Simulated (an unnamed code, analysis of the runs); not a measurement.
# Scatterers in a linear C chain, part 4 of 5

Aim: how strongly do single defects scatter electrons in this chain?

unnamed code; DFT PBE, plane waves, PAW; relaxation of a chain's period (the session's first sound run).

So far, transmission at the energy nearest the Fermi level, one spin: step 4 (the open system, 16 atoms, defect one atom moved sideways …) 1.65; step 7 (18 atoms, defect HH set into the chain) 0.0282.

### 9. Relaxation of the scattering region, 17 atoms, defect Cl placed at the side, top site

This step: DFT PBE, plane waves, PAW; relaxation of a junction in a chain, ends held (unnamed code).

System of this step: linear C chain, Cl placed at the side, top site. The cell holds 17 atoms: 16 C and 1 Cl. Cell: a = 7.500 Å, b = 7.500 Å, c = 20.520 Å, α = 90.0°, β = 90.0°, γ = 90.0°. Regions: held atoms, 7 atoms (7 C); free atoms, 10 atoms (9 C and 1 Cl). Vacuum lies along a and b. The structure's axis is c.

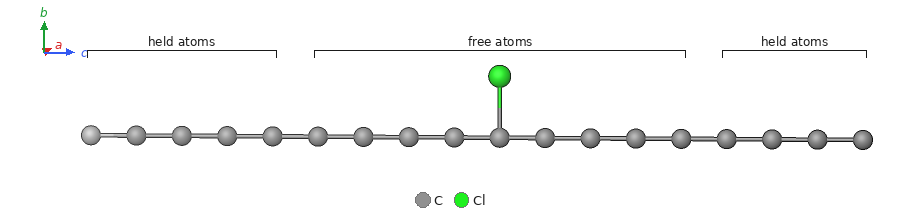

The cell of this step (carbon grey, chlorine green). Some periodic images of atoms are drawn too.

10 atoms at the defect are free to relax, while 7 stay where the perfect chain has them, so that the ends still repeat as a lead.

input.yaml

```yaml
crystal:
  lattice:
    - [7.5, 0.0, 0.0]
    - [0.0, 7.5, 0.0]
    - [0.0, 0.0, 20.5202488107]
  atoms:
    - { symbol: C, position: [0.5, 0.5, 0.0] }
    - { symbol: C, position: [0.5, 0.5, 0.0625] }
    - { symbol: C, position: [0.5, 0.5, 0.125] }
    - { symbol: C, position: [0.5, 0.5, 0.1875] }
    - { symbol: C, position: [0.5, 0.5, 0.25] }
    - { symbol: C, position: [0.5, 0.5, 0.3125] }
    - { symbol: C, position: [0.5, 0.5, 0.375] }
    - { symbol: C, position: [0.5, 0.5, 0.4375] }
    - { symbol: C, position: [0.5, 0.5, 0.5] }
    - { symbol: C, position: [0.5, 0.5, 0.5625] }
    - { symbol: C, position: [0.5, 0.5, 0.625] }
    - { symbol: C, position: [0.5, 0.5, 0.6875] }
    - { symbol: C, position: [0.5, 0.5, 0.75] }
    - { symbol: C, position: [0.5, 0.5, 0.8125] }
    - { symbol: C, position: [0.5, 0.5, 0.875] }
    - { symbol: C, position: [0.5, 0.5, 0.9375] }
    - { symbol: Cl, position: [0.5, 0.730213333, 0.5] }
kpoints:
  mp_grid: { grid: [1, 1, 3] }
scf:
  occupations: { method: fermi_dirac, width: 0.05 }
hamiltonian:
  xc: pbe
relax:
  constraints: [{ sites: [0, 1, 2, 3, 13, 14, 15] }]
  f_tol: 0.03
  max_steps: 40
```

Command:

```
dft run input.yaml --threads 4 --pin off --max-ram 8192MiB --backend cpu --events-out ev --progress --plain --runs-dir out
```

Numbers of over 12 decimals in the logs are rounded to 6 here.

Log:

```text
[...]
Crystal: 17 atoms, lattice volume = 1154.264 Å³
Basis set: ecut = 420 eV, 22613 PW (Γ), exchange–correlation on 108×108×288 points (8 copies of the dense FFT grid, shifted against one another)
Bands: 53, of which v1, the nominal top of the filled ones, is band 36 counted from 1 (35 counted from 0)
Symmetry: 4 space group operations
[...]
k-points: 2 of 3
[...]
SCF iter   1: F=—  HF=-5076.216343 eV  |F-HF|=—  |Δ(HF+E_count)|=         —  Δρ=5.12e-3  dr2=9.15e-1  ethr=1.77e-3  ⟨swp⟩=12.0  Hψ=676  notcnv=0  defer=8
[...]
SCF iter   8: F=-5076.120740 eV  HF=-5076.120745 eV  |F-HF|=4.71e-6  |Δ(HF+E_count)|=   1.46e-5  Δρ=2.72e-5  dr2=1.43e-5  ethr=3.17e-8  ⟨swp⟩=4.5  Hψ=341  notcnv=0
SCF 1 converged in 8 iterations: F = -5076.120740 eV  dr2 = 1.43e-5
[...]
relax step   1: F+E_penalty+E_count = -5076.12073990 eV  Δ(F+E_penalty+E_count) = +0.000e0 eV  max|allowed force component| = 6.385e0 eV/Å  Δτ_max = 0.0000 Å  (8 SCF iters, dr2 threshold 2.25e-5 eV, accepted)
[...]
SCF iter   8: F=-5077.116341 eV  HF=-5077.116342 eV  |F-HF|=7.35e-7  |Δ(HF+E_count)|=   9.88e-6  Δρ=1.34e-5  dr2=2.42e-6  ethr=2.01e-8  ⟨swp⟩=4.0  Hψ=264  notcnv=0
SCF 2 converged in 8 iterations: F = -5077.116341 eV  dr2 = 2.42e-6
[...]
relax step   2: F+E_penalty+E_count = -5077.11634114 eV  Δ(F+E_penalty+E_count) = -9.956e-1 eV  max|allowed force component| = 3.797e0 eV/Å  Δτ_max = 0.1903 Å  (8 SCF iters, dr2 threshold 1.00e-4 eV, accepted)
[...]
SCF iter   8: F=-5077.922975 eV  HF=-5077.923016 eV  |F-HF|=4.11e-5  |Δ(HF+E_count)|=   4.91e-6  Δρ=3.75e-5  dr2=5.20e-5  ethr=1.41e-7  ⟨swp⟩=3.0  Hψ=353  notcnv=0
SCF 3 converged in 8 iterations: F = -5077.922975 eV  dr2 = 5.20e-5
[...]
relax step   3: F+E_penalty+E_count = -5077.92297530 eV  Δ(F+E_penalty+E_count) = -8.066e-1 eV  max|allowed force component| = 2.129e0 eV/Å  Δτ_max = 0.1946 Å  (8 SCF iters, dr2 threshold 1.00e-4 eV, accepted)
[...]
relax step   4: F+E_penalty+E_count = -5078.35133328 eV  Δ(F+E_penalty+E_count) = -4.284e-1 eV  max|allowed force component| = 1.770e0 eV/Å  Δτ_max = 0.1949 Å  (7 SCF iters, dr2 threshold 1.00e-4 eV, accepted)
[...]
relax step   5: F+E_penalty+E_count = -5078.50907532 eV  Δ(F+E_penalty+E_count) = -1.577e-1 eV  max|allowed force component| = 1.004e0 eV/Å  Δτ_max = 0.1930 Å  (7 SCF iters, dr2 threshold 1.00e-4 eV, accepted)
[...]
relax step   6: F+E_penalty+E_count = -5078.59318827 eV  Δ(F+E_penalty+E_count) = -8.411e-2 eV  max|allowed force component| = 5.224e-1 eV/Å  Δτ_max = 0.2000 Å  (7 SCF iters, dr2 threshold 1.00e-4 eV, accepted)
[...]
relax step   7: F+E_penalty+E_count = -5078.61114384 eV  Δ(F+E_penalty+E_count) = -1.796e-2 eV  max|allowed force component| = 2.010e-1 eV/Å  Δτ_max = 0.1043 Å  (6 SCF iters, dr2 threshold 7.40e-5 eV, accepted)
[...]
relax step   8: F+E_penalty+E_count = -5078.61448797 eV  Δ(F+E_penalty+E_count) = -3.344e-3 eV  max|allowed force component| = 5.998e-2 eV/Å  Δτ_max = 0.0339 Å  (6 SCF iters, dr2 threshold 5.98e-6 eV, accepted)
SCF iter   1: F=—  HF=-5078.617327 eV  |F-HF|=—  |Δ(HF+E_count)|=         —  Δρ=9.98e-4  dr2=6.94e-3  ethr=1.05e-4  ⟨swp⟩=3.0  Hψ=229  notcnv=0  defer=17
[...]
SCF iter   9: F=-5078.614729 eV  HF=-5078.614729 eV  |F-HF|=9.21e-9  |Δ(HF+E_count)|=   2.80e-8  Δρ=1.02e-6  dr2=1.97e-8  ethr=1.41e-10  ⟨swp⟩=4.0  Hψ=314  notcnv=0
SCF 9 converged in 9 iterations: F = -5078.614729 eV  dr2 = 1.97e-8
relax step   9: F+E_penalty+E_count = -5078.61472856 eV  Δ(F+E_penalty+E_count) = -2.406e-4 eV  max|allowed force component| = 1.438e-2 eV/Å  Δτ_max = 0.0152 Å  (9 SCF iters, accepted)
SCF converged after 9 iterations
Free energy (F): -5078.614729 eV
[...]
Internal energy: -5078.522410 eV  (E = F + TS)
E sigma→0 (E₀):  -5078.568569 eV
Entropy (-TS):   -0.092319 eV (-5.431 meV/atom)
Fermi energy:    -3.681044 eV
[...]
--- Forces (eV/Å), atoms counted from 1 ---
  atom   1  C      0.00000000     0.00122868     0.00000000
  atom   2  C     -0.00000000    -0.00612624    -0.34710562
  atom   3  C     -0.00000000    -0.01639465     0.78432506
  atom   4  C     -0.00000000     0.01693970     0.33213204
  atom   5  C      0.00000000     0.00176091     0.01293649
  atom   6  C      0.00000000    -0.00014030    -0.01438021
  atom   7  C      0.00000000    -0.00009533     0.00926812
  atom   8  C      0.00000000     0.00011333     0.00379245
  atom   9  C      0.00000000     0.00472623     0.00000000
  atom  10  C     -0.00000000     0.00011333    -0.00379245
  atom  11  C      0.00000000    -0.00009533    -0.00926812
  atom  12  C      0.00000000    -0.00014030     0.01438021
  atom  13  C      0.00000000     0.00176091    -0.01293649
  atom  14  C     -0.00000000     0.01693970    -0.33213204
  atom  15  C     -0.00000000    -0.01639465    -0.78432506
  atom  16  C      0.00000000    -0.00612624     0.34710562
  atom  17  Cl     0.00000000     0.00199717     0.00000000
  max |Σ_I F_I| component: 6.69e-5 eV/Å
--- Relaxed structure (9 steps of the walk, 9 accepted, 0 SCFs on fresh bases) ---
  F+E_penalty+E_count = -5078.61472856 eV   max|allowed force component| = 1.438e-2 eV/Å
  atoms:
    - { symbol: C, position: [0.5, 0.5, 0.0] }
    - { symbol: C, position: [0.5, 0.5, 0.0625] }
    - { symbol: C, position: [0.5, 0.5, 0.125] }
    - { symbol: C, position: [0.5, 0.5, 0.1875] }
    - { symbol: C, position: [0.5, 0.503323, 0.251125] }
    - { symbol: C, position: [0.5, 0.509411, 0.313412] }
    - { symbol: C, position: [0.5, 0.526919, 0.377248] }
    - { symbol: C, position: [0.5, 0.549028, 0.438466] }
    - { symbol: C, position: [0.5, 0.620501, 0.5] }
    - { symbol: C, position: [0.5, 0.549028, 0.561534] }
    - { symbol: C, position: [0.5, 0.526919, 0.622752] }
    - { symbol: C, position: [0.5, 0.509411, 0.686588] }
    - { symbol: C, position: [0.5, 0.503323, 0.748875] }
    - { symbol: C, position: [0.5, 0.5, 0.812500] }
    - { symbol: C, position: [0.5, 0.5, 0.875] }
    - { symbol: C, position: [0.5, 0.5, 0.937500] }
    - { symbol: Cl, position: [0.5, 0.861063, 0.5] }
```

The job ended after 22 s (4 threads of Arm Neoverse V2, shared host; peak memory 1 GiB; 82 s of CPU time).

This run has no spin polarisation although its electron count is odd.

The steps of the relaxation:

```
step  energy less that of the first step (eV)  largest force component (eV/Å)
   1                                   0.0000                          6.3853
   2                                  -0.9956                          3.7974
   3                                  -1.8022                          2.1289
   4                                  -2.2306                          1.7698
   5                                  -2.3883                          1.0036
   6                                  -2.4724                          0.5224
   7                                  -2.4904                          0.2010
   8                                  -2.4937                          0.0600
   9                                  -2.4940                          0.0144
```

Forces are held to the 4 operations that the run works with; a distortion that breaks them can't arise in this run.

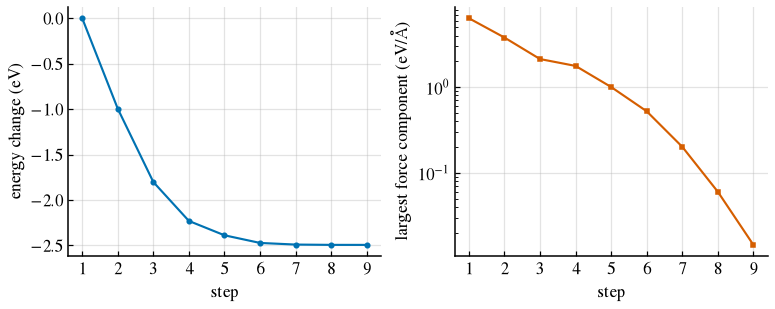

Energy and largest force along the relaxation.

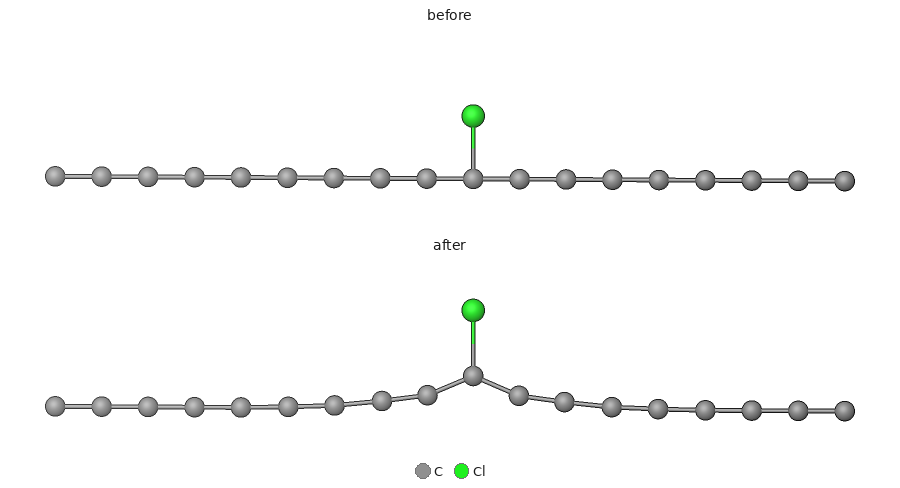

Before and after, at one scale.

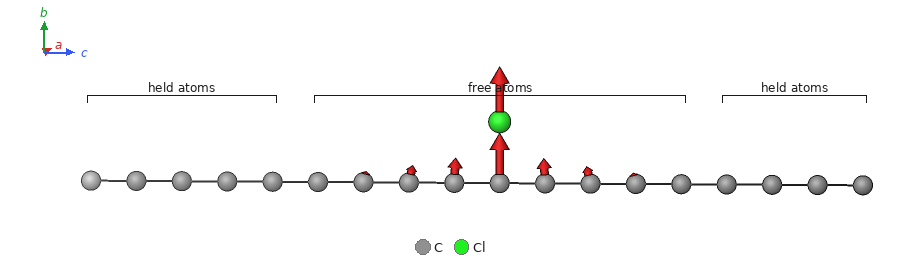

Displacements in the relaxation, exaggerated; the longest in the cell stands for 0.98 Å. Some periodic images of atoms are drawn too.

The atoms that moved most (Å):

```
atom     dx     dy      dz  length
Cl17  0.000  0.981   0.000   0.981
  C9  0.000  0.904   0.000   0.904
 C10  0.000  0.368  -0.020   0.368
  C8  0.000  0.368   0.020   0.368
  C7  0.000  0.202   0.046   0.207
 C11  0.000  0.202  -0.046   0.207
 C12  0.000  0.071  -0.019   0.073
  C6  0.000  0.071   0.019   0.073
```

This step gave:

```
energy at zero smearing : -5078.5686 eV
```

The largest force component on a free atom ends at 0.014 eV/Å, under the limit of 0.03. Cl ends nearest to C at 1.80 Å. 1 atom of the wire itself, hydrogen apart, moved by over 0.45 Å, up to 0.90 Å.

### 10. Transmission between the leads, 17 atoms, defect Cl placed at the side, top site

This step: DFT PBE, plane waves, PAW; transmission of a junction in a chain (unnamed code).

The transmission is computed for this geometry in the same way.

input.yaml

```yaml
crystal:
  lattice:
    - [7.5, 0.0, 0.0]
    - [0.0, 7.5, 0.0]
    - [0.0, 0.0, 20.5202488107]
  atoms:
    - { symbol: C, position: [0.5, 0.5, 0.0] }
    - { symbol: C, position: [0.5, 0.5, 0.0625] }
    - { symbol: C, position: [0.5, 0.5, 0.125] }
    - { symbol: C, position: [0.5, 0.5, 0.1875] }
    - { symbol: C, position: [0.5, 0.5033232982, 0.2511250515] }
    - { symbol: C, position: [0.5, 0.509410849, 0.3134120138] }
    - { symbol: C, position: [0.5, 0.5269185694, 0.3772483427] }
    - { symbol: C, position: [0.5, 0.5490283201, 0.4384661267] }
    - { symbol: C, position: [0.5, 0.6205009853, 0.5] }
    - { symbol: C, position: [0.5, 0.5490283201, 0.5615338733] }
    - { symbol: C, position: [0.5, 0.5269185694, 0.6227516573] }
    - { symbol: C, position: [0.5, 0.509410849, 0.6865879862] }
    - { symbol: C, position: [0.5, 0.5033232982, 0.7488749485] }
    - { symbol: C, position: [0.5, 0.5, 0.8125] }
    - { symbol: C, position: [0.5, 0.5, 0.875] }
    - { symbol: C, position: [0.5, 0.5, 0.9375] }
    - { symbol: Cl, position: [0.5, 0.86106281, 0.5] }
kpoints:
  mp_grid: { grid: [1, 1, 6] }
scf:
  occupations: { method: fermi_dirac, width: 0.05 }
hamiltonian:
  xc: pbe
output:
  transmission:
    e_range: [-2, 2]
    de: 0.035
    kmesh: [1, 1]
    reduced_basis: true
    leads: [[15, 0]]
  dos: { projected: true, e_range: [-4, 3] }
  write_potential: true
  write_density: true
  volumetric_format: npy
```

Log:

```text
[...]
Crystal: 17 atoms, lattice volume = 1154.264 Å³
Basis set: ecut = 420 eV, 22613 PW (Γ)
Bands: 53, of which v1, the nominal top of the filled ones, is band 36 counted from 1 (35 counted from 0)
Symmetry: 4 space group operations
[...]
k-points: 4 of 6
[...]
SCF iter   1: F=—  HF=-5078.650562 eV  |F-HF|=—  |Δ(HF+E_count)|=         —  Δρ=3.40e-3  dr2=8.99e-2  ethr=1.77e-3  ⟨swp⟩=13.0  Hψ=1373  notcnv=0  defer=18
[...]
SCF iter  10: F=-5078.657858 eV  HF=-5078.657858 eV  |F-HF|=2.20e-8  |Δ(HF+E_count)|=   5.45e-8  Δρ=9.19e-7  dr2=3.29e-8  ethr=1.41e-10  ⟨swp⟩=24.0  Hψ=1208  notcnv=0
SCF 1 converged in 10 iterations: F = -5078.657858 eV  dr2 = 3.29e-8
[...]
transmission: 26 of 156 steps passed
transmission: 52 of 156 steps passed
[...]
transmission: 156 of 156 steps passed
[...]
SCF converged after 10 iterations
Free energy (F): -5078.657858 eV
[...]
Internal energy: -5078.586307 eV  (E = F + TS)
E sigma→0 (E₀):  -5078.622083 eV
Entropy (-TS):   -0.071551 eV (-4.209 meV/atom)
Fermi energy:    -3.683268 eV
[...]
--- Band table (eV) ---
  k-point 0: bands = [... 32 lower, -5.5940, -4.9676, -3.6654, -3.6530, -3.5873, -2.5527, -1.0654, -0.7947, ... 13 higher]
  k-point 1: bands = [... 32 lower, -5.4457, -4.9250, -4.0581, -3.6434, -3.2435, -2.4724, -1.4118, -0.9844, ... 13 higher]
  k-point 2: bands = [... 32 lower, -5.1670, -4.8418, -4.4323, -3.7488, -2.8183, -2.3009, -1.8665, -1.2589, ... 13 higher]
  k-point 3: bands = [... 32 lower, -4.9312, -4.7998, -4.6962, -3.8002, -2.4865, -2.2097, -2.1989, -1.3935, ... 13 higher]
--- Transmission ---
  basis      : 497 plane waves across, 26 finite elements along
  points     : 1, standing for a mesh of 1 x 1
  unconverged: the k-mesh may be too coarse, since an axis without vacuum has one point: set a kmesh with more there, and mesh_tolerance
[...]
filled         : 11.9 meV under the level at which it is neutral
    channels       : 2.000000e0 a spin
[...]
junction   : crystal 0 to crystal 0, 0.11 to 19.35 Å
    transmission   : 1.066433e0 a spin
[...]
conductance    : 1.4689e14 S/m² at 300 K (1.4689e14 on every other energy)
[...]
resistance     : 3.1779e-3 Ω µm² beyond half of each lead's own
```

It took 17 s on 4 threads; peak memory 1.3 GiB; 56 s of CPU time.

This step gave:

```
energy at zero smearing                                      : -5078.6221 eV
transmission at the energy nearest the Fermi level, one spin : 1.066
step of the lead's Hamiltonian                               : 6.5 meV
conductance of the junction                                  : 1.066 G₀
```

Transmission, one spin against energy, zero at the Fermi level:

```
energy (eV)  transmission, one spin
     -2.000                   0.735
     -1.790                   0.809
     -1.615                   0.853
     -1.405                   0.895
     -1.195                   0.932
     -0.985                   0.967
     -0.810                   0.993
     -0.600                    1.02
     -0.390                    1.04
     -0.215                    1.06
     -0.005                    1.07
      0.205                    1.07
      0.415                    1.07
      0.590                    1.06
      0.800                    1.06
      1.010                    1.06
      1.185                    1.07
      1.395                    1.09
      1.605                    1.11
      1.815                    1.15
```

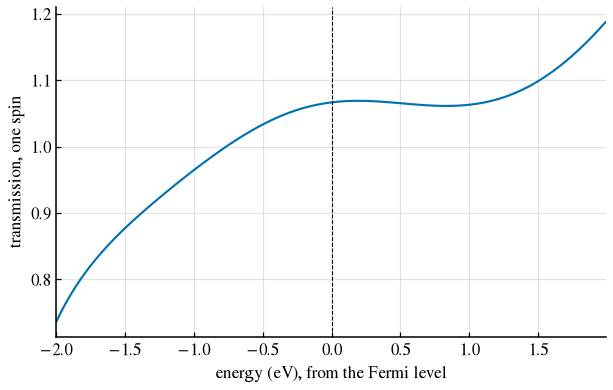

Transmission, one spin against energy.

The open channels of the lead, one spin stays at 2 for energy from -2 to 1.99 eV.

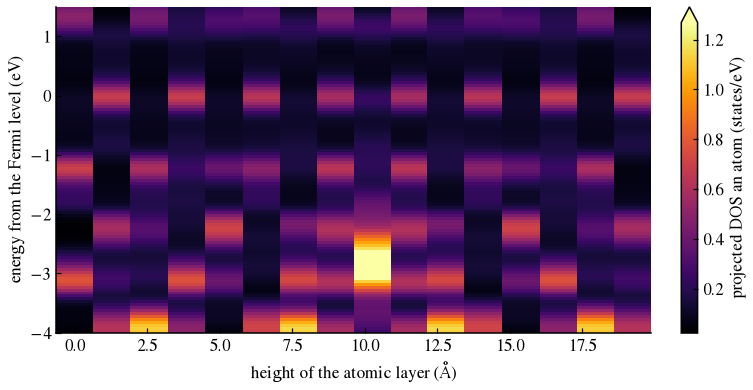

Projected DOS an atom over height of the atomic layer and energy from the Fermi level. Layers: C C C C C C C C CCl C C C C C C C (hydrogen named only where alone); broadened by a Gaussian of 0.15 eV, since few k-points sample the long cell.

The conductance is 1.07 G₀, with 2 channels a spin open in the lead. The lead's Hamiltonian steps by 6.5 meV, which the program lets pass, though it counts in the error estimate.

### 11. Conductance and thermopower from T(E), 17 atoms

This step: Landauer integrals over the computed T(E), interpolated linearly between its energies (analysis of the runs above).

This step gave:

| Quantity | Value |
| --- | --- |
| conductance at 300 K, interpolated from T(E) | 1.066 G₀ |
| thermopower at 300 K | -0.1765 μV/K |
| Lorenz number over L0 | 0.9989 |

T(E) held rigid; rough near sharp steps of T(E). Conductance at 300 K against shift of the leads' level:

```
shift of the leads' level (eV)  conductance at 300 K (G₀)
                          -1.6                      0.856
                          -1.4                      0.896
                          -1.2                      0.931
                          -1.0                      0.964
                          -0.8                      0.995
                          -0.6                       1.02
                          -0.4                       1.04
                          -0.2                       1.06
                           0.0                       1.07
                           0.2                       1.07
                           0.4                       1.07
                           0.6                       1.06
                           0.8                       1.06
                           1.0                       1.06
                           1.2                       1.07
                           1.4                       1.09
                           1.6                       1.11
```

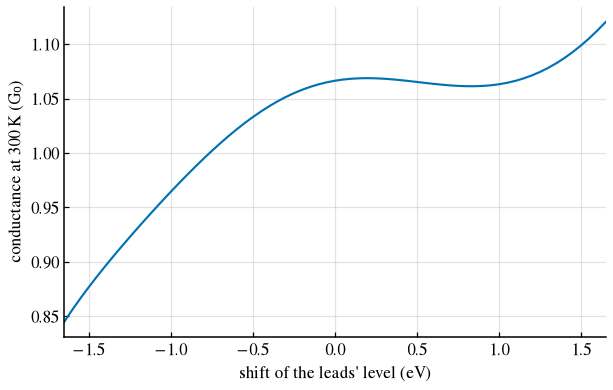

Conductance at 300 K, plotted against shift of the leads' level.

T(E) held rigid; rough near sharp steps of T(E). The thermopower at 300 K by shift of the leads' level:

```
shift of the leads' level (eV)  thermopower at 300 K (μV/K)
                         -1.50                        -1.66
                         -1.25                        -1.38
                         -1.00                        -1.21
                         -0.75                        -1.02
                         -0.50                       -0.763
                         -0.25                       -0.464
                          0.00                       -0.176
                          0.25                       0.0359
                          0.50                        0.120
                          0.75                       0.0520
                          1.00                       -0.159
                          1.25                       -0.476
                          1.50                       -0.841
```

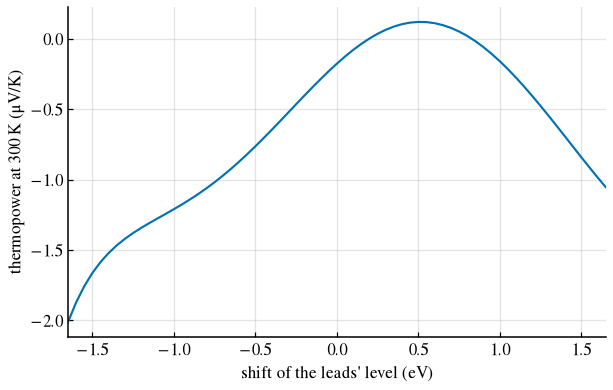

Thermopower at 300 K, plotted against shift of the leads' level.

The two levels move by half the bias each and T(E) is held rigid. Current from the zero-bias T(E) against bias:

```
bias (V)  current from the zero-bias T(E) (μA)
   0.000                                     0
   0.100                                  8.26
   0.200                                  16.5
   0.300                                  24.8
   0.400                                  33.0
   0.500                                  41.3
   0.600                                  49.5
   0.700                                  57.7
   0.800                                  65.9
   0.900                                  74.0
   1.000                                  82.2
   1.100                                  90.3
   1.200                                  98.4
   1.300                                   106
   1.400                                   114
   1.500                                   122
   1.600                                   130
   1.700                                   138
   1.800                                   146
   1.900                                   154
   2.000                                   162
```

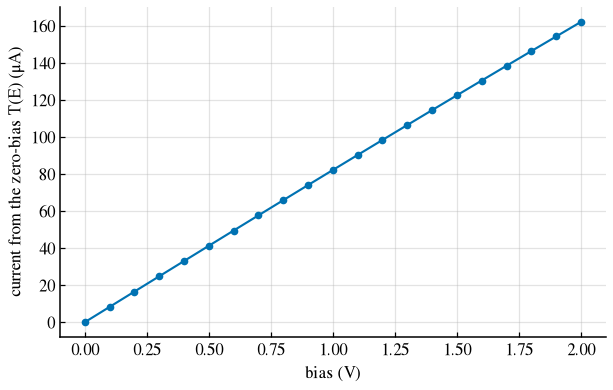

Current from the zero-bias T(E) against bias.

The thermopower is -0.176 μV/K. The Lorenz ratio is 1.00, where the Wiedemann-Franz law gives 1. Moving the level by up to 0.1 eV either way gives -0.29 to -0.079 μV/K.

[end of part 4 of 5]

[Logs are printed without paths, hosts, clocks, repeated set-up lines and the standing remarks that a program may print on its own settings, such as how far it seeks lower states.]

[Hosts, paths, dates, database ids (printed as entryN), source tags and the programs' standing remarks are cut or masked in the printed files.]
